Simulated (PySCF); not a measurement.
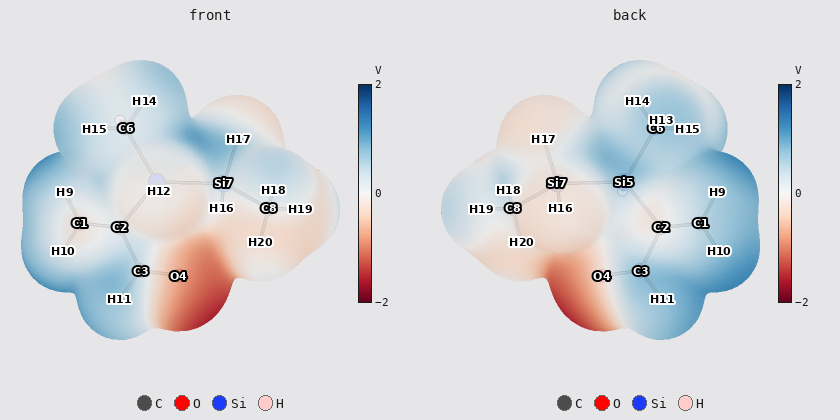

C5H12OSi2. The electrostatic potential painted on the density surface at 0.002 e/bohr³, seen from the front and from behind; red is negative and blue positive.

Geometry: GFN2-xTB.

Method: PBE0/pcSseg-1, SCF density, gas phase, non-relativistic in PySCF.

```xyz
20

C    -2.8257    0.1133   -0.4285
C    -1.6531   -0.3948   -0.0505
C    -1.4437   -1.8353   -0.0687
O    -0.3525   -2.3448    0.0357
Si   -0.0764    0.5467    0.4551
C    -0.4998    2.4044    0.4034
Si    1.6637   -0.0489   -0.9654
C     2.8685   -1.2323   -0.1026
H    -3.0017    1.1756   -0.4454
H    -3.6468   -0.5117   -0.7530
H    -2.3519   -2.4610   -0.1787
H     0.0990    0.1935    1.8793
H    -0.7364    2.7320   -0.6047
H     0.3476    2.9906    0.7428
H    -1.3427    2.6536    1.0409
H     1.1843   -0.6765   -2.2071
H     2.4236    1.1431   -1.3930
H     3.3076   -0.7788    0.7819
H     3.6811   -1.5243   -0.7618
H     2.3501   -2.1338    0.2075
```

> Where is the surface potential most negative and most positive?

The most negative region (about −1.5 V) lies over O4, the most positive (about +1.2 V) over H9 and H10. O4 is a likely acceptor of a hydrogen bond.

Time and hardware: the PBE0/pcSseg-1 NMR shielding run behind this (20 atoms in its input) took 3.1 min of wall time on one thread of Intel Xeon at 2.5 GHz, with a peak memory of 1 GiB. The host was shared, so the time is rough.
